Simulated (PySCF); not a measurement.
C₆H₁₀B₂F₂ (SMILES C=C/C(=C/B(F)F)B(C)C)

| atom | x (Å) | y (Å) | z (Å) |
| --- | --- | --- | --- |
| C | -0.2962 | 2.6333 | -0.0809 |
| C | -1.1635 | 1.6344 | -0.2242 |
| C | -0.7966 | 0.2298 | -0.1353 |
| C | -1.7647 | -0.7100 | -0.2857 |
| B | -1.5337 | -2.2197 | -0.2209 |
| F | -0.3546 | -2.7867 | 0.0186 |
| F | -2.5056 | -3.1044 | -0.4022 |
| B | 0.7114 | -0.1301 | 0.1240 |
| C | 1.6613 | -0.3479 | -1.1115 |
| C | 1.2201 | -0.3012 | 1.6024 |
| H | 0.7467 | 2.4469 | 0.1141 |
| H | -0.5994 | 3.6645 | -0.1515 |
| H | -2.2079 | 1.8493 | -0.4192 |
| H | -2.7797 | -0.3711 | -0.4678 |
| H | 1.4310 | 0.3023 | -1.9529 |
| H | 1.5032 | -1.3678 | -1.4638 |
| H | 2.7194 | -0.2533 | -0.8811 |
| H | 2.2874 | -0.1361 | 1.7265 |
| H | 1.0289 | -1.3366 | 1.8854 |
| H | 0.6873 | 0.3151 | 2.3228 |

Geometry: GFN2-xTB.

Level of theory: PBE0/pcSseg-1, SCF density, gas phase, non-relativistic in PySCF 2.14.0.

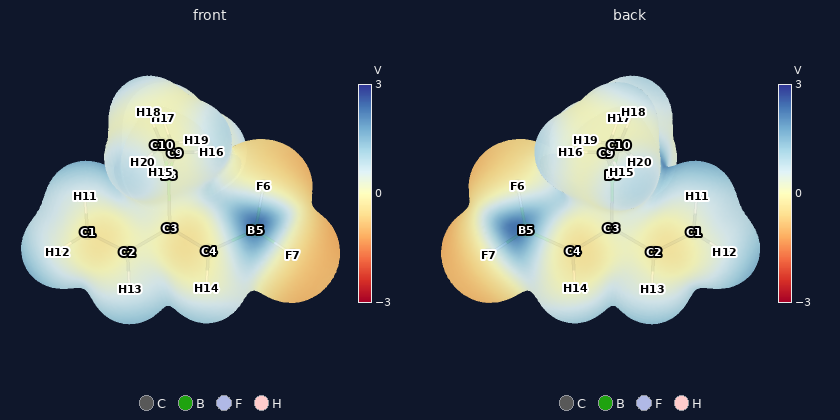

Figure 1. The electrostatic potential painted on the density surface at 0.004 e/bohr³, seen from the front and from behind; red is negative and blue positive.

> Which sites attract a positive test charge, and which a negative one?

A positive charge is drawn to the negative regions and a negative charge to the positive ones. The most negative region (about −1.0 V) lies over F7, the most positive (about +2.2 V) over B5.

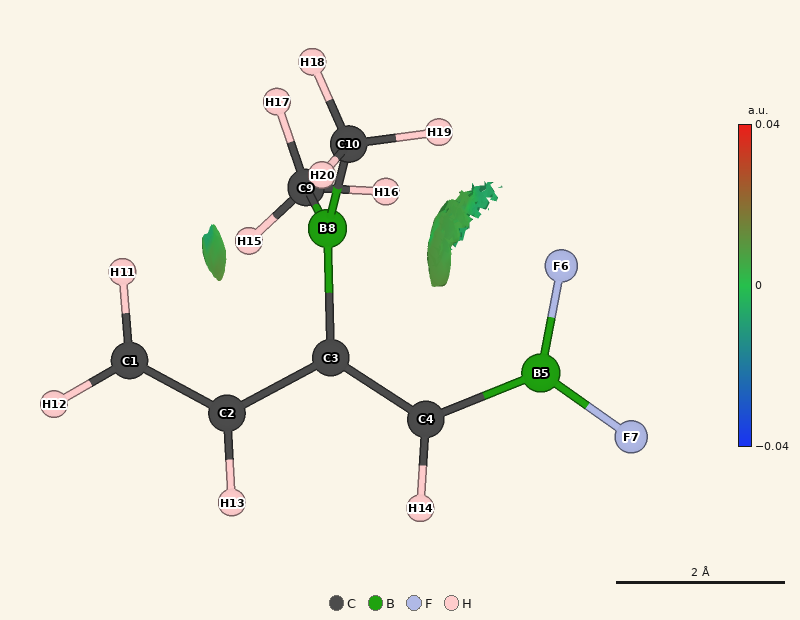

Figure 2. Non-covalent interaction (NCI) plot: the surface where the reduced density gradient is 0.5, for densities under 0.05 a.u., coloured by sign(λ₂)ρ; seen at a tilt.

> What holds or crowds the atoms apart from the covalent bonds?

- Between B8 on one side and F6 and B5 on the other: a weak contact, attractive (blue-green) on one side and crowded (olive to red) on the other
- Between H11 on one side and B8 on the other: a weak contact (green)

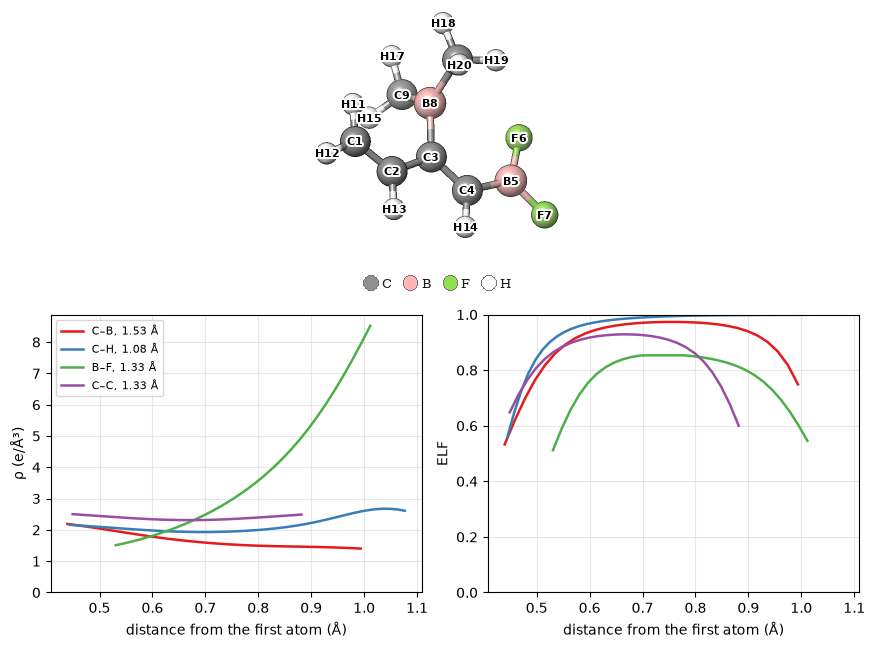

Figure 3. Total electron density and electron localisation function along straight lines between neighbouring atoms. The curves leave out the atomic cores. The structure is drawn too.

> Compare the contacts.

C–B (1.53 Å): ρ at the midpoint is about 1.5 e/Å³; the ELF peaks at about 1 between the atoms (localised, covalent bonding).
C–H (1.08 Å): the density is about 2.1 e/Å³ at the midpoint; the ELF climbs to about 1 towards the hydrogen, as it does in any bond to H; an ordinary covalent bond to hydrogen.
B–F (1.33 Å): ρ at the midpoint is about 2.2 e/Å³; the ELF peaks at about 0.85 between the atoms, as expected for a shared but strongly polarised pair.
C–C (1.33 Å): ρ is about 2.3 e/Å³ halfway; the ELF peaks at about 0.95 between the atoms (a short, multiple covalent bond).

The PBE0/pcSseg-1 NMR shielding run behind this (20 atoms in its input) took 1.8 min on one thread of Arm Neoverse N1, with a peak memory of 0.95 GiB. The host was shared with other jobs, which can slow a run.
